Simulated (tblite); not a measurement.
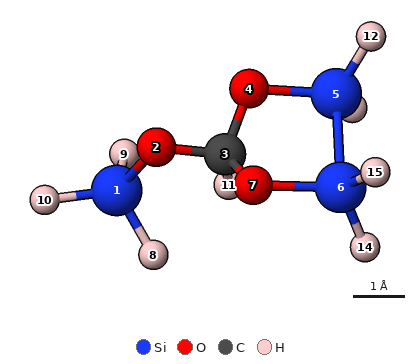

*The starting structure (ball-and-stick view, seen at a tilt; atoms are numbered from 1 in the order of the input).*

Bond lengths as drawn: C–H 1.10 Å, C–O 1.38 to 1.39 Å, H–Si 1.44 to 1.48 Å, O–Si 1.73 to 1.75 Å and Si–Si 2.27 Å.

**Geometry relaxation, with input and output: CH8O3Si3**

The run: geometry relaxation of CH8O3Si3. Method and program: GFN2-xTB geometry optimisation, gas phase (tblite 0.8.0).

It belongs to a series of runs on one base structure; here: Si replaced by C.

### Input file
```
{"job": {"kind": "relax", "xc": "GFN2-xTB", "basis": "xTB"}, "charge": 0, "multiplicity": 1}
Si     2.696600    -0.301600    -0.239900
O      1.586900     0.603500     0.757600
C      0.345900     0.231200     0.262100
O     -0.316100    -0.321400     1.338800
Si    -1.920600    -0.725300     0.806400
Si    -1.897900     1.079800    -0.565700
O     -0.262800     1.415200    -0.113900
H      2.236500    -0.145200    -1.623000
H      2.627700    -1.750000     0.048000
H      4.070600     0.098900    -0.058100
H      0.523500    -0.470600    -0.571500
H     -2.868700    -0.582000     1.880900
H     -1.963900    -1.975800     0.096600
H     -2.052700     0.725900    -1.963500
H     -2.809500     2.125400    -0.076700
```

The first line tells a small driver script what to run in tblite; the rest is the geometry in Å.

Command:
```bash
OMP_NUM_THREADS=1 python <driver script> task.json out
```

### Output
```
step      E/eV     max force
  0    -645.65019    3.200
  1    -646.05359    1.579
  2    -646.20134    1.026
  3    -646.27083    0.747
  4    -646.38465    0.842
  5    -646.42942    0.961
  6    -646.54335    0.783
  7    -646.60634    0.730
  8    -646.67313    0.628
  9    -646.70858    0.570
 10    -646.73225    0.427
 11    -646.75625    0.356
 12    -646.77512    0.305
 13    -646.78856    0.332
 14    -646.80123    0.302
 15    -646.81305    0.272
 16    -646.82389    0.243
 17    -646.83494    0.305
 18    -646.84739    0.360
 19    -646.86237    0.420
 20    -646.87853    0.369
 21    -646.89207    0.340
 22    -646.90175    0.281
 23    -646.91137    0.234
 24    -646.92635    0.338
 25    -646.94638    0.387
 26    -646.96692    0.335
 27    -646.98208    0.321
 28    -646.99254    0.361
 29    -647.00188    0.435
 30    -647.01482    0.382
 31    -647.03074    0.268
 32    -647.03652    0.255
 33    -647.04079    0.167
 34    -647.04448    0.135
 35    -647.04677    0.154
 36    -647.04973    0.176
 37    -647.05454    0.210
 38    -647.06252    0.257
 39    -647.07318    0.301
 40    -647.08392    0.267
 41    -647.09072    0.194
 42    -647.09382    0.302
 43    -647.09842    0.161
 44    -647.10437    0.149
 45    -647.11021    0.212
 46    -647.11618    0.218
 47    -647.12254    0.224
 48    -647.13179    0.219
 49    -647.14647    0.257
 50    -647.16263    0.579
 51    -647.12915    0.640
 52    -647.18193    0.225
 53    -647.18871    0.238
 54    -647.19716    0.210
 55    -647.20026    0.182
 56    -647.20775    0.178
 57    -647.21535    0.203
 58    -647.22057    0.148
 59    -647.22442    0.139
 60    -647.22831    0.179
 61    -647.23230    0.183
 62    -647.23644    0.119
 63    -647.23951    0.103
 64    -647.24136    0.102
 65    -647.24471    0.146
 66    -647.24892    0.178
 67    -647.25432    0.174
 68    -647.25846    0.152
 69    -647.26094    0.138
 70    -647.26256    0.144
 71    -647.26447    0.140
 72    -647.26721    0.111
 73    -647.26869    0.089
 74    -647.27039    0.106
 75    -647.27201    0.099
 76    -647.27327    0.090
 77    -647.27391    0.062
 78    -647.27431    0.050
 79    -647.27465    0.045
 80    -647.27501    0.048
 81    -647.27536    0.052
 82    -647.27565    0.047
 83    -647.27587    0.043
 84    -647.27601    0.025
 85    -647.27609    0.019
 86    -647.27614    0.016
 87    -647.27618    0.018
 88    -647.27624    0.019
 89    -647.27630    0.022
 90    -647.27638    0.021
 91    -647.27647    0.027
 92    -647.27661    0.030
 93    -647.27682    0.043
 94    -647.27709    0.045
 95    -647.27735    0.034
 96    -647.27757    0.034
 97    -647.27779    0.045
 98    -647.27810    0.052
 99    -647.27855    0.051
100    -647.27910    0.055
101    -647.27975    0.085
102    -647.28065    0.099
103    -647.28195    0.087
104    -647.28338    0.098
105    -647.28454    0.088
106    -647.28390    0.114
107    -647.28586    0.077
108    -647.28643    0.078
109    -647.28822    0.077
110    -647.28918    0.064
111    -647.29028    0.071
112    -647.29094    0.102
113    -647.29211    0.077
114    -647.29363    0.102
115    -647.29534    0.093
116    -647.29687    0.072
117    -647.29756    0.084
118    -647.29811    0.067
119    -647.29865    0.055
120    -647.29973    0.078
121    -647.30115    0.089
122    -647.30293    0.115
123    -647.30528    0.120
124    -647.30787    0.161
125    -647.31104    0.250
126    -647.31361    0.098
127    -647.31537    0.079
128    -647.31628    0.094
129    -647.31728    0.075
130    -647.31821    0.075
131    -647.31964    0.077
132    -647.32041    0.060
133    -647.32134    0.057
134    -647.32172    0.054
135    -647.32200    0.036
136    -647.32224    0.035
137    -647.32241    0.024
138    -647.32253    0.029
139    -647.32266    0.029
140    -647.32283    0.025
141    -647.32297    0.018
142    -647.32304    0.016
143    -647.32308    0.015
144    -647.32312    0.014
145    -647.32317    0.015
146    -647.32324    0.021
147    -647.32334    0.030
148    -647.32349    0.036
149    -647.32374    0.040
150    -647.32413    0.041
151    -647.32459    0.046
152    -647.32493    0.039
153    -647.32509    0.028
154    -647.32518    0.030
155    -647.32527    0.031
156    -647.32542    0.037
157    -647.32568    0.050
158    -647.32610    0.062
159    -647.32668    0.064
160    -647.32713    0.054
161    -647.32749    0.046
162    -647.32770    0.034
163    -647.32783    0.022
164    -647.32789    0.014
165    -647.32792    0.013
166    -647.32795    0.012
167    -647.32800    0.011
168    -647.32804    0.012
169    -647.32807    0.013
170    -647.32809    0.013
171    -647.32811    0.012
172    -647.32813    0.010
```

### Trajectory as extended XYZ (Å, eV, eV/Å), 7 of the 173 frames kept, from step=0 to step=172
```
15
Properties=species:S:1:pos:R:3:forces:R:3 step=0 energy=-645.65019
Si    2.6966   -0.3016   -0.2399   -0.1970   0.4500   0.9670
O     1.5869    0.6035    0.7576    1.5400  -1.7770  -2.1700
C     0.3459    0.2312    0.2621    0.8040   1.8160   2.3260
O    -0.3161   -0.3214    1.3388   -1.8790  -1.2160  -1.3750
Si   -1.9206   -0.7253    0.8064    0.9830   0.6520   0.5960
Si   -1.8979    1.0798   -0.5657    0.6460   0.6500   0.6180
O    -0.2628    1.4152   -0.1139   -1.8380  -0.9880  -1.3100
H     2.2365   -0.1452   -1.6230    0.2550   0.1840  -0.0840
H     2.6277   -1.7500    0.0480   -0.1650   0.2160   0.1190
H     4.0706    0.0989   -0.0581   -0.0510   0.4040   0.2550
H     0.5235   -0.4706   -0.5715   -1.1750   0.0420   0.1390
H    -2.8687   -0.5820    1.8809    0.1480  -0.2220   0.5340
H    -1.9639   -1.9758    0.0966    0.1990  -0.6490   0.0330
H    -2.0527    0.7259   -1.9635    0.2340   0.2670  -0.3870
H    -2.8095    2.1254   -0.0767    0.4970   0.1710  -0.2610
15
Properties=species:S:1:pos:R:3:forces:R:3 step=29 energy=-647.00188
Si    2.8977   -0.2842   -0.1645    0.0970   0.0950  -0.1380
O     1.4765    0.3232    0.3427    0.1740   0.0100  -0.0640
C     0.2175    0.0389   -0.0412    0.0160   0.0480   0.0840
O    -0.4118   -0.6272    0.9731   -0.2350  -0.1640   0.1100
Si   -2.0606   -0.6533    0.9589   -0.1530  -0.0740   0.0470
Si   -2.0563    1.1829   -0.4500   -0.1490  -0.0790   0.1010
O    -0.4149    1.2030   -0.3708   -0.0150   0.2110  -0.0940
H     3.0028   -0.1752   -1.6338    0.0370   0.1350   0.1490
H     3.0070   -1.7262    0.0795    0.0010   0.0220   0.1760
H     3.7639    0.5983    0.6259   -0.1530  -0.2400  -0.1970
H     0.1780   -0.6117   -0.9364    0.3490  -0.1800  -0.1880
H    -2.3361   -0.7566    2.3855    0.0200   0.0400  -0.0470
H    -2.4878   -1.8624    0.2179    0.0480   0.0110   0.1090
H    -2.4294    0.7823   -1.8150   -0.0300   0.0420  -0.1160
H    -2.3509    2.5760   -0.1938   -0.0070   0.1220   0.0670
15
Properties=species:S:1:pos:R:3:forces:R:3 step=57 energy=-647.21535
Si    2.7840   -0.1487    0.0472   -0.1590   0.0490  -0.0170
O     1.1980    0.2412    0.1614    0.1870  -0.0730  -0.0270
C     0.1467   -0.2905   -0.5396    0.0580   0.0970  -0.0030
O    -0.5720   -1.1322    0.2580   -0.0120  -0.0090   0.0320
Si   -1.9770   -0.6370    0.9839    0.0470  -0.0600   0.0140
Si   -2.0269    1.2000   -0.4115    0.0200   0.0830   0.0920
O    -0.5935    0.7211   -1.0792   -0.0810   0.0630  -0.0060
H     3.2962    0.0496   -1.3137   -0.0740   0.0470   0.0000
H     3.0306   -1.5523    0.3825   -0.0630  -0.0140   0.0650
H     3.3135    0.8043    1.0057   -0.0320   0.0070   0.0260
H     0.5211   -0.8825   -1.3910    0.0690  -0.1390  -0.0480
H    -1.7055   -0.3302    2.4039   -0.0040  -0.1000  -0.1410
H    -2.7556   -1.8675    0.8127    0.0170   0.1270   0.0570
H    -2.8460    1.3432   -1.6161    0.0210  -0.0110   0.0760
H    -1.8179    2.4894    0.2738    0.0070  -0.0690  -0.1190
15
Properties=species:S:1:pos:R:3:forces:R:3 step=86 energy=-647.27614
Si    2.6213   -0.0763    0.1447   -0.0030  -0.0070  -0.0090
O     1.0268    0.2297    0.0363   -0.0020   0.0150  -0.0060
C     0.0796   -0.3993   -0.7331    0.0070   0.0010  -0.0020
O    -0.6295   -1.2768    0.0400    0.0020   0.0090  -0.0010
Si   -1.8104   -0.6311    1.0135    0.0050   0.0020  -0.0040
Si   -1.8920    1.2276   -0.3610   -0.0070  -0.0100  -0.0040
O    -0.7167    0.5427   -1.3135    0.0010  -0.0040  -0.0040
H     3.2671    0.1634   -1.1493    0.0010  -0.0100   0.0090
H     2.8673   -1.4624    0.5471    0.0010   0.0000   0.0100
H     2.9565    0.9060    1.1623    0.0020  -0.0010   0.0020
H     0.5539   -0.9805   -1.5410   -0.0030   0.0060  -0.0110
H    -1.2448   -0.4610    2.3570   -0.0030   0.0010   0.0100
H    -2.7881   -1.7145    0.9735    0.0030  -0.0020   0.0000
H    -2.9207    1.4479   -1.3739    0.0010   0.0030   0.0120
H    -1.3747    2.4924    0.1756   -0.0050  -0.0030  -0.0020
15
Properties=species:S:1:pos:R:3:forces:R:3 step=115 energy=-647.29534
Si    2.5106   -0.1151    0.2274   -0.0550   0.0030  -0.0460
O     1.0723    0.4298   -0.3202    0.0350  -0.0510   0.0270
C     0.0760   -0.2957   -0.9206   -0.0010  -0.0080   0.0010
O    -0.4540   -1.2019   -0.0337    0.0020   0.0350  -0.0360
Si   -1.6249   -0.6657    1.0133    0.0150  -0.0120   0.0210
Si   -1.9162    1.2120   -0.3014   -0.0080  -0.0130  -0.0350
O    -0.8606    0.5618   -1.4081    0.0250   0.0060   0.0360
H     3.4497   -0.2621   -0.8936   -0.0810  -0.0280   0.0370
H     2.3620   -1.3976    0.9158    0.0300   0.0280   0.0070
H     2.8391    0.9986    1.1034    0.0140   0.0050   0.0140
H     0.4811   -0.8737   -1.7694    0.0030   0.0110  -0.0160
H    -1.0047   -0.4938    2.3339    0.0130  -0.0120  -0.0300
H    -2.5419   -1.8041    0.9977    0.0140   0.0110   0.0080
H    -3.0530    1.4576   -1.1823    0.0130  -0.0170   0.0040
H    -1.3400    2.4581    0.2158   -0.0190   0.0430   0.0070
15
Properties=species:S:1:pos:R:3:forces:R:3 step=143 energy=-647.32308
Si    2.4455   -0.1924    0.3202   -0.0050   0.0120   0.0010
O     1.1304    0.5054   -0.3467    0.0070  -0.0100  -0.0010
C     0.1175   -0.1516   -0.9938    0.0060  -0.0040   0.0030
O    -0.3983   -1.1431   -0.1997    0.0030  -0.0060   0.0000
Si   -1.5057   -0.6955    0.9529   -0.0030   0.0030   0.0040
Si   -1.9868    1.1966   -0.2834   -0.0030   0.0040   0.0010
O    -0.8270    0.7497   -1.3803    0.0080  -0.0060  -0.0070
H     3.2810   -0.7844   -0.7283   -0.0060  -0.0030  -0.0020
H     2.0873   -1.2309    1.2858    0.0010   0.0040   0.0060
H     3.0132    0.9964    0.9368   -0.0030   0.0060  -0.0130
H     0.5107   -0.6350   -1.9068    0.0000  -0.0030   0.0040
H    -0.7933   -0.5012    2.2238   -0.0050  -0.0070   0.0040
H    -2.3243   -1.9028    0.9875    0.0010   0.0020  -0.0130
H    -3.1479    1.2979   -1.1637   -0.0010   0.0070   0.0040
H    -1.6066    2.4989    0.2741    0.0000   0.0010   0.0090
15
Properties=species:S:1:pos:R:3:forces:R:3 step=172 energy=-647.32813
Si    2.4317   -0.1523    0.3409   -0.0060   0.0040  -0.0030
O     1.1573    0.5288   -0.4146    0.0080  -0.0050   0.0020
C     0.1275   -0.1377   -1.0207    0.0040   0.0040   0.0030
O    -0.3528   -1.1390   -0.2150    0.0010  -0.0050   0.0000
Si   -1.5043   -0.7545    0.9149   -0.0060   0.0040   0.0050
Si   -1.9717    1.1862   -0.2477    0.0010  -0.0040   0.0030
O    -0.8354    0.7567   -1.3753   -0.0030  -0.0020  -0.0040
H     3.1696   -1.0148   -0.5852    0.0000  -0.0020   0.0020
H     2.0201   -0.9382    1.5044    0.0010  -0.0030  -0.0010
H     3.1261    1.0758    0.6938    0.0000   0.0030   0.0000
H     0.4964   -0.6174   -1.9467   -0.0030   0.0050   0.0030
H    -0.8345   -0.6337    2.2167    0.0000   0.0010  -0.0030
H    -2.3332   -1.9553    0.8608    0.0030   0.0000  -0.0030
H    -3.1347    1.3471   -1.1150    0.0010   0.0010   0.0020
H    -1.5666    2.4562    0.3666    0.0000  -0.0010  -0.0030
```

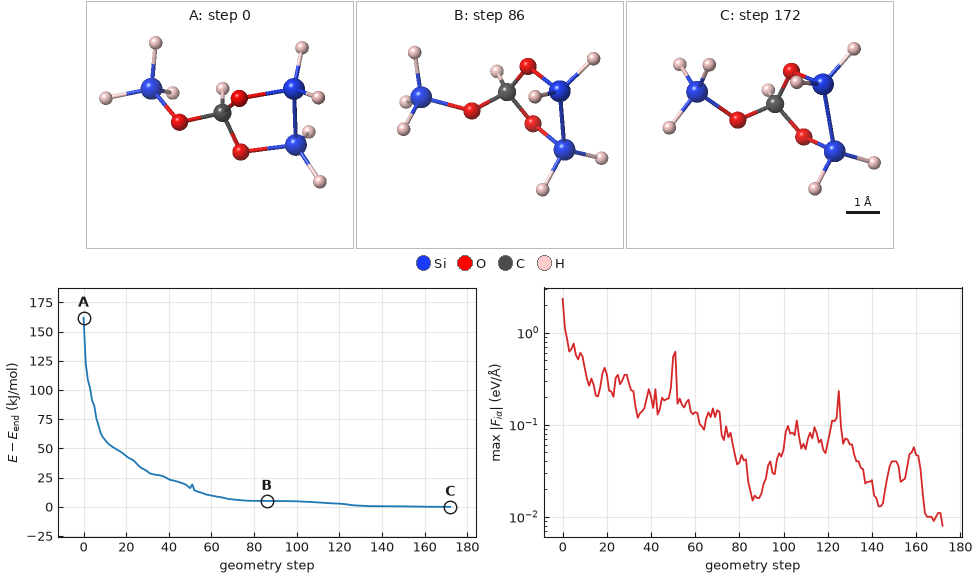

*Frames of the relaxation (ball-and-stick view, seen at a tilt) above the curves, on which the letters mark them (steps are counted from 0).*

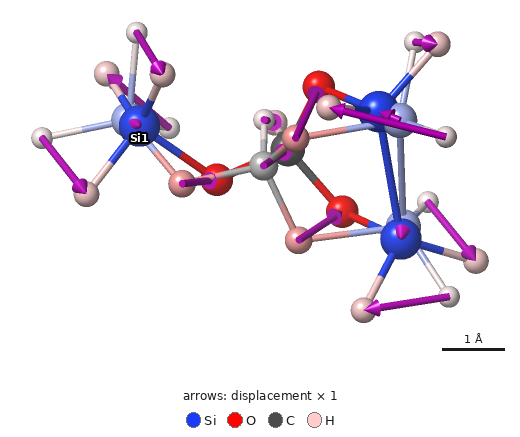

*Start (faint) and end (solid) with the displacements as pink arrows, at true length (ball-and-stick view, seen at a tilt). The two geometries are laid on each other by the best rigid fit.*

The atom that moves furthest after the best rigid fit is H12 (1.97 Å). Largest moves by element: H 1.97 Å, O 1.89 Å, C 1.32 Å, Si 0.71 Å. Distances before and after: Si1–O2 1.745 → 1.631 Å, O4–Si5 1.738 → 1.658 Å, Si6–O7 1.729 → 1.657 Å, Si5–Si6 2.268 → 2.310 Å. Among the angles that change: Si1–O2–C3 103.0° → 126.2°, O2–Si1–H10 112.9° → 97.6°, O7–Si6–H14 113.6° → 99.8°. The energy falls by 161.9 kJ/mol in 172 geometry steps. Largest force component: 2.3 eV/Å at the start, 0.008 eV/Å at the end. (Atoms are counted from 1 in the order of the input.)

### Summary

```tsv
quantity	value
outcome	converged
total energy	−647.3281 eV
hardware	1 CPU thread, shared host
wall time	1.5 s
peak memory	0.18 GiB
```

Hardware used: one thread of Arm Neoverse V1. The machine was shared with other jobs.
